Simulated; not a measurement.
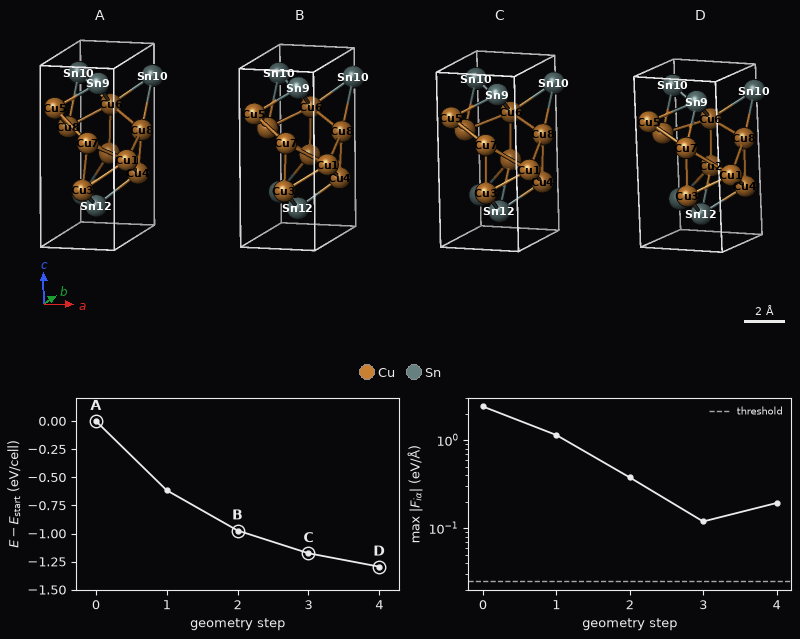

Frames of a relaxation of solid Cu$_{2}$Sn (a generated structure, set up in P1) (coarse preliminary run), marked on the history of the run. The picture is a ball-and-stick view of the cell of the calculation, seen slightly off an axis.

All numbers below come from DFT PBE, scalar-relativistic, plane waves, PAW. Settings: plane-wave cutoff 420 eV; k-point mesh 6 × 4 × 4; occupations gaussian; smearing width 0.2 eV; no spin polarisation; cell and atoms relaxed; force threshold 0.025 eV/Å; at most 60 steps.

### What happens along the run?

The run was cut off at its time limit before the relaxation converged, so the last structure is only a point on the way. The largest move relative to the cell is that of a Cu atom, 0.44 Å along [1 −3 −1]. By element the largest moves are Cu 0.44 Å, Sn 0.33 Å. The drawn cell changes as follows: a 3.854 → 4.248 Å (+10.2 %), b 6.729 → 6.279 Å (−6.7 %), c 9.277 → 8.787 Å (−5.3 %), α 90.5° → 95.8°, β 89.0° → 91.7°, γ 89.9° → 87.7°; the volume changes by −3.2 %. Near-neighbour distances that change, for instance: Cu–Sn 3.683 → 2.697 Å, Cu–Sn 3.451 → 2.708 Å, Cu–Sn 3.320 → 2.759 Å, Cu–Cu 2.629 → 3.063 Å. New near contacts form: Cu–Sn (3.45 → 2.71 Å), Cu–Sn (3.68 → 2.70 Å). Among the angles between lasting bonds that change: Cu–Cu–Cu 121.5° → 102.7°, Cu–Sn–Cu 90.8° → 108.4°, Cu–Cu–Sn 146.8° → 130.9°. The space group stays P1 (No. 1). Over 4 geometry steps the energy falls by 1.295 eV per cell of the calculation. The largest force component goes from 2.4 to 0.19 eV/Å. Pressure: 1.21 GPa at the start and 0.11 GPa at the end. From step 0 to 2: a Sn atom moves most (0.27 Å), volume −2.1 %, energy −0.973 eV per cell of the calculation. From step 2 to 3: a Cu atom moves most (0.16 Å), volume +0.3 %, energy −0.202 eV per cell of the calculation. From step 3 to 4: Cu atoms move most (0.12 Å), volume −1.3 %, energy −0.119 eV per cell of the calculation.

Timing: the PBE cell relaxation behind this (12 atoms in its input) was stopped at its time limit after 9.6 min of wall time on one thread of Intel Xeon 6975P-C (Granite Rapids), with a peak memory of 1.3 GiB. The command was `dft run input.yaml --threads 1 --pin off --max-ram 2560MiB --backend cpu --events-out ev --progress --plain --runs-dir out`. The host was shared with other jobs. The program was a development build.
